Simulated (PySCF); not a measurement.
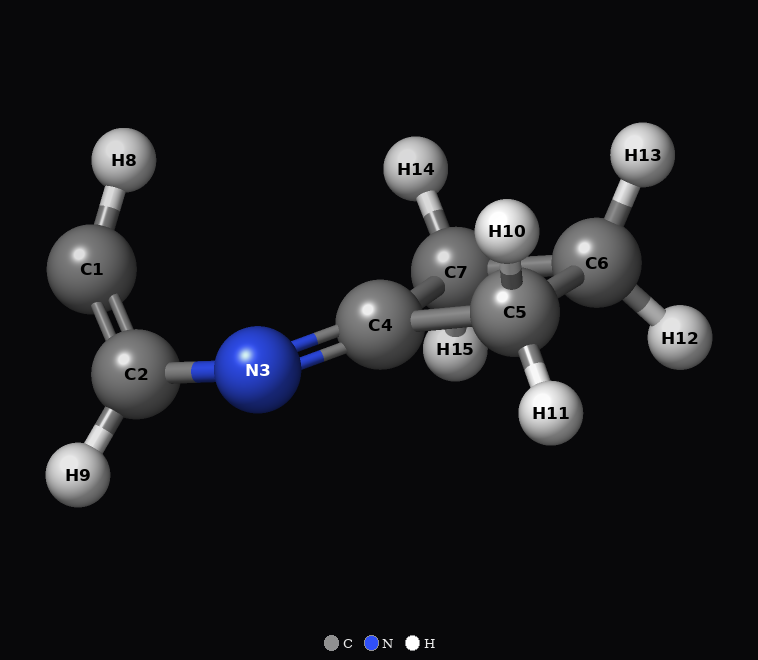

State: neutral, doublet. Computed geometry: GFN2-xTB optimisation. No frequency run is at hand to confirm it as a minimum. Level of theory: UKS B3LYP, pcH-1 on C H N, non-relativistic (PySCF 2.14.0).

Give the isotropic hyperfine couplings (Fermi-contact term alone) of C1, C2, N3, C4, C5, C6, C7, H8, H9, H10, H11, H12, H13, H14, H15.

```json
{"atom": "C1", "isotope": "13C", "a_iso (MHz)": "335.3"}
{"atom": "C2", "isotope": "13C", "a_iso (MHz)": "−1.5"}
{"atom": "N3", "isotope": "14N", "a_iso (MHz)": "5.8"}
{"atom": "C4", "isotope": "13C", "a_iso (MHz)": "−9.5"}
{"atom": "C5", "isotope": "13C", "a_iso (MHz)": "9.2"}
{"atom": "C6", "isotope": "13C", "a_iso (MHz)": "0.9"}
{"atom": "C7", "isotope": "13C", "a_iso (MHz)": "0.8"}
{"atom": "H8", "isotope": "1H", "a_iso (MHz)": "37.9"}
{"atom": "H9", "isotope": "1H", "a_iso (MHz)": "72.8"}
{"atom": "H10", "isotope": "1H", "a_iso (MHz)": "−1.8"}
{"atom": "H11", "isotope": "1H", "a_iso (MHz)": "−3.5"}
{"atom": "H12", "isotope": "1H", "a_iso (MHz)": "0.4"}
{"atom": "H13", "isotope": "1H", "a_iso (MHz)": "0.1"}
{"atom": "H14", "isotope": "1H", "a_iso (MHz)": "−3.0"}
{"atom": "H15", "isotope": "1H", "a_iso (MHz)": "−0.7"}
```

Time and hardware: the PySCF run behind this (15 atoms in its input) took 42 s (wall time) on one thread of Arm Neoverse V2, with a peak memory of 0.95 GiB. The host was shared, so the time is rough.
